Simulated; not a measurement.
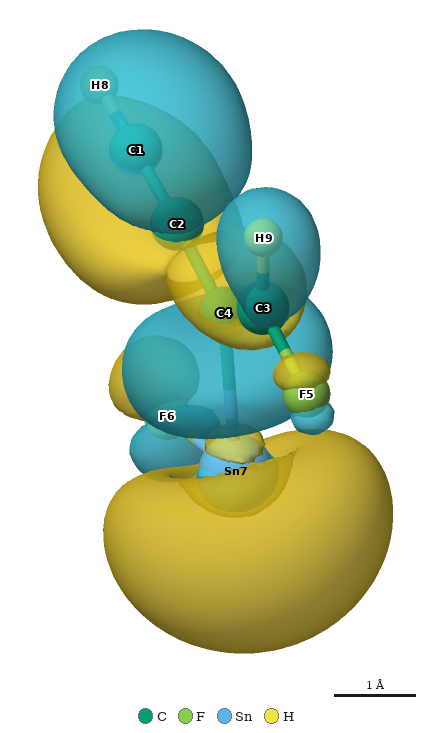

Figure 1: C$_{4}$H$_{2}$F$_{2}$Sn (SMILES [CH][C][C+]([CH+]F)[Sn-2][F]). The HOMO at ±0.06 Å⁻³ᐟ² (yellow and cyan are the two phases), seen at an oblique angle.

Geometry: PBE0-D4/def2-SVP; core potentials replace the inner electrons of Sn.

These are results of an electronic-structure code, isolated molecule in a Gaussian basis; Kohn-Sham density functional theory, functional PBE0, not measurements.

Input

```
crystal:
  periodic: [false, false, false]
  atoms:
    - symbol: C
      position_ang: [-2.790159, 1.019793, 1.938913]
    - symbol: C
      position_ang: [-1.849312, 0.259719, 1.816086]
    - symbol: C
      position_ang: [0.440784, -0.448245, 2.060231]
    - symbol: C
      position_ang: [-0.809030, -0.676992, 1.634384]
    - symbol: F
      position_ang: [1.407913, -1.351068, 1.876118]
    - symbol: F
      position_ang: [-3.089115, -2.206606, 0.332326]
    - symbol: Sn
      position_ang: [-1.195853, -2.614594, 0.614788]
    - symbol: H
      position_ang: [-3.622448, 1.689787, 2.046510]
    - symbol: H
      position_ang: [0.810507, 0.444078, 2.578532]
basis:
  gaussian: {orbitals: def2-SVPD}
output: {forces: true, orbitals: {seedname: orbitals}}
hamiltonian: {xc: {name: PBE0}}
```

Run with:

```sh
dft run input.yaml --threads 2 --pin off --max-ram 5220MiB --events-out events.jsonl --progress --plain --runs-dir runs
```

Q: Where does this orbital lie, and at what energy?

A: By Hirshfeld shares it lies mainly on Sn7 (about 35 %), C1 (about 25 %), C4 (about 20 %) and C2 (about 15 %); it is symmetric in the molecular plane (an in-plane orbital: σ, lone-pair or in-plane π type). Its energy is −6.96 eV.

Run time: the run behind this (9 atoms in its input) took 8.1 s (wall time) on 2 threads of Arm Neoverse V2. The host was shared, and the program was a development build.
